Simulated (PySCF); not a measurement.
## RaH2Cl3O: a changed input and its effect

System: RaH2Cl3O (Ra(Cl)3(H2O)-), charge −1.
Method of the first run: RKS PBE0, Ra CRENBL with ECP78, Cl def2-SVP, O def2-SVP, H def2-SVP; non-relativistic Hamiltonian with a scalar-relativistic core potential; density fitting (PySCF 2.14.0).

Text and figures count atoms from 1; the logs count them from 0 in places.

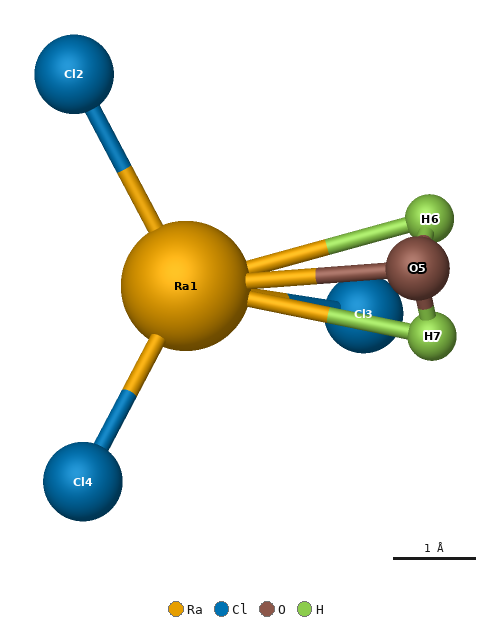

The structure (ball-and-stick view, seen at a tilt; atoms are numbered from 1 in the order of the input). Sticks mark near contacts. Bond lengths as drawn: Cl–Ra 2.93 to 3.01 Å, H–O 0.97 Å, H–Ra 3.08 Å and O–Ra 2.95 Å.

### Input file, the first run
```python
mol = gto.M(atom='''
Ra     0.10556    -0.01066     0.01066
Cl     1.58157     1.79755     1.77664
Cl    -2.76246    -0.65862     0.65862
Cl     1.58157    -1.77664    -1.79755
O     -2.05581     1.41066    -1.41066
H     -2.47471     1.57930    -0.55002
H     -2.47471     0.55002    -1.57930''',
    basis={'Ra': 'CRENBL', 'Cl': 'def2-SVP', 'O': 'def2-SVP', 'H': 'def2-SVP'},
    ecp={'Ra': 'CRENBL'},
    charge=-1, spin=0)
mf = dft.RKS(mol, xc='PBE0')
mf.grids.atom_grid = (50, 194)  # f atoms: at least (60, 302), unpruned
mf = mf.density_fit()  # Ra AutoAux, Cl def2-universal-JKFIT, O def2-universal-JKFIT, H def2-universal-JKFIT
mf.conv_tol = 1e-08; mf.max_cycle = 55
mf.kernel(dm0)
```

The script is an equivalent of the set-up of the self-consistent field. The run itself was carried out by a driver, which started from the orbitals of the step before it where there was one and computed the further properties.

Launched with:
```bash
OMP_NUM_THREADS=2 python <driver script>
```

Hardware: 2 threads of AMD EPYC (Zen 3), 128 GiB of memory available, shared host.

### Output (the first run)
```
init E= -1521.67864190898
  HOMO = 0.0308726282083724  LUMO = 0.0757913952265102  gap/eV = 1.22230
cycle= 1 E= -1478.85452559381  delta_E= 42.8  |g|= 2.82  |ddm|= 18.2
  HOMO = -0.260298882682651  LUMO = 0.0420364084906249  gap/eV = 8.22696
cycle= 2 E= -1479.37587933104  delta_E= -0.521  |g|=    2  |ddm|= 18.9
  HOMO = -0.114849599939518  LUMO = 0.0825722447277064  gap/eV = 5.37212
cycle= 3 E= -1480.43053759686  delta_E= -1.05  |g|= 0.203  |ddm|= 6.07
  HOMO = -0.129296427985256  LUMO = 0.0837243411075532  gap/eV = 5.79659
cycle= 4 E= -1480.43367776974  delta_E= -0.00314  |g|= 0.175  |ddm|= 0.582
  HOMO = -0.12977820384564  LUMO = 0.0851420257382074  gap/eV = 5.84828
cycle= 5 E= -1480.43950956586  delta_E= -0.00583  |g|= 0.0168  |ddm|= 0.227
  HOMO = -0.128537383726069  LUMO = 0.0850207534759973  gap/eV = 5.81121
cycle= 6 E= -1480.43956892761  delta_E= -5.94e-05  |g|= 0.00413  |ddm|= 0.052
  HOMO = -0.128622221995568  LUMO = 0.0853643942584292  gap/eV = 5.82287
cycle= 7 E= -1480.43957328232  delta_E= -4.35e-06  |g|= 0.00105  |ddm|= 0.0206
  HOMO = -0.128466136489067  LUMO = 0.0853583637048927  gap/eV = 5.81846
cycle= 8 E= -1480.43957358968  delta_E= -3.07e-07  |g|= 0.000227  |ddm|= 0.00308
  HOMO = -0.128498544934062  LUMO = 0.0853505622526711  gap/eV = 5.81913
cycle= 9 E= -1480.43957360553  delta_E= -1.59e-08  |g|= 3.86e-05  |ddm|= 0.00091
  HOMO = -0.128493119181265  LUMO = 0.0853534395269694  gap/eV = 5.81906
cycle= 10 E= -1480.43957360604  delta_E= -5.04e-10  |g|= 4.71e-06  |ddm|= 0.00016
  HOMO = -0.128493109616191  LUMO = 0.0853533134114198  gap/eV = 5.81906
Extra cycle  E= -1480.43957360604  delta_E= -2.73e-12  |g|= 3.3e-06  |ddm|= 1.79e-05
converged SCF energy = -1480.43957360604
```

The input of the second run differs as follows (lines with − go, lines with + come):
```diff
-Ra     0.10556    -0.01066     0.01066
-Cl     1.58157     1.79755     1.77664
-Cl    -2.76246    -0.65862     0.65862
-Cl     1.58157    -1.77664    -1.79755
-O     -2.05581     1.41066    -1.41066
-H     -2.47471     1.57930    -0.55002
-H     -2.47471     0.55002    -1.57930''',
+Ra     0.00000     0.00000     0.00000
+Cl     1.71280     1.71280     1.71280
+Cl    -1.71280    -1.71280     1.71280
+Cl     1.71280    -1.71280    -1.71280
+O     -1.63390     1.63390    -1.63390
+H     -1.97450     2.51900    -1.43010
+H     -1.97450     1.43010    -2.51900''',
```

What does this change do to the results?

With the same method and basis, the second run lies 9.6 kcal/mol higher. The HOMO goes from −3.50 to −3.02 eV. The LUMO goes from 2.32 to 1.44 eV. The SCF takes 9 iterations against 10.

### Output (the second run)
```
init E= -1521.67131356052
  HOMO = 0.0185746022057898  LUMO = 0.0856866927710879  gap/eV = 1.82621
cycle= 1 E= -1478.9644177692  delta_E= 42.7  |g|= 2.77  |ddm|= 17.5
  HOMO = -0.246623944125401  LUMO = 0.0758286815305761  gap/eV = 8.77438
cycle= 2 E= -1479.41811174565  delta_E= -0.454  |g|= 1.95  |ddm|= 18.4
  HOMO = -0.0987663702720826  LUMO = 0.057278129265518  gap/eV = 4.24619
cycle= 3 E= -1480.41565827019  delta_E= -0.998  |g|= 0.199  |ddm|= 5.85
  HOMO = -0.108772645600467  LUMO = 0.0497207289949857  gap/eV = 4.31282
cycle= 4 E= -1480.42023281115  delta_E= -0.00457  |g|= 0.149  |ddm|= 0.403
  HOMO = -0.111907177002647  LUMO = 0.0530348662746152  gap/eV = 4.48830
cycle= 5 E= -1480.42424649842  delta_E= -0.00401  |g|= 0.0129  |ddm|= 0.134
  HOMO = -0.111188803327291  LUMO = 0.0524772313474558  gap/eV = 4.45358
cycle= 6 E= -1480.42428344633  delta_E= -3.69e-05  |g|= 0.00252  |ddm|= 0.0542
  HOMO = -0.110907736534484  LUMO = 0.0527631534309506  gap/eV = 4.45371
cycle= 7 E= -1480.42428522051  delta_E= -1.77e-06  |g|= 0.00047  |ddm|= 0.0133
  HOMO = -0.110929485271642  LUMO = 0.0527595130275752  gap/eV = 4.45420
cycle= 8 E= -1480.42428528456  delta_E= -6.4e-08  |g|= 4.3e-05  |ddm|= 0.00253
  HOMO = -0.110928117870282  LUMO = 0.0527589776614284  gap/eV = 4.45415
cycle= 9 E= -1480.42428528519  delta_E= -6.35e-10  |g|= 9.6e-06  |ddm|= 0.000196
  HOMO = -0.11092654062082  LUMO = 0.0527588386547767  gap/eV = 4.45411
Extra cycle  E= -1480.42428528519  delta_E= -1.36e-12  |g|= 9.31e-06  |ddm|= 4.95e-05
converged SCF energy = -1480.42428528519
```

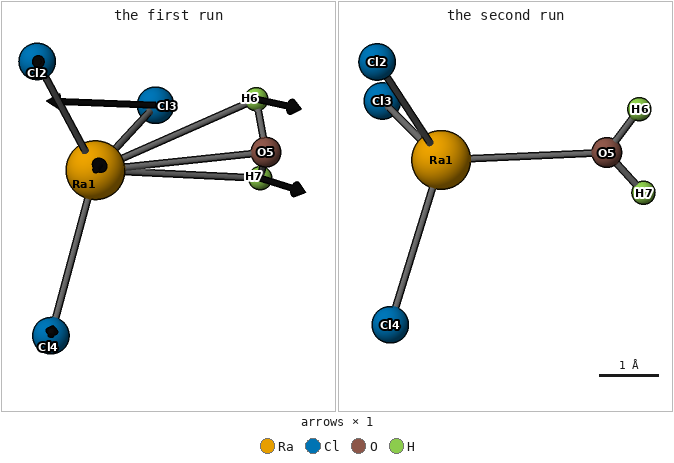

The two input geometries at one scale (ball-and-stick view, seen at a tilt). The black arrows on the first give the shifts of the atoms after the best rigid fit, at true length. The largest move after the best rigid fit is that of Cl3, 1.93 Å. By element the largest moves are Cl 1.93 Å, H 1.02 Å, Ra 0.47 Å, O 0.07 Å. Among the contacts that change: Ra1–H6 3.082 → 3.506 Å, Ra1–O5 2.952 → 2.830 Å, Ra1–Cl3 3.011 → 2.967 Å, Ra1–Cl2 2.927 → 2.967 Å.

### The two runs side by side

| quantity | the first run | the second run |
| --- | --- | --- |
| outcome | converged | converged |
| total energy (hartree) | −1480.439574 | −1480.424285 |
| HOMO (eV) | −3.50 | −3.02 |
| LUMO (eV) | 2.32 | 1.44 |
| SCF iterations | 10 | 9 |
| basis functions | 118 | 118 |
| wall time (shared host) | 3.1 s | 3.4 s |
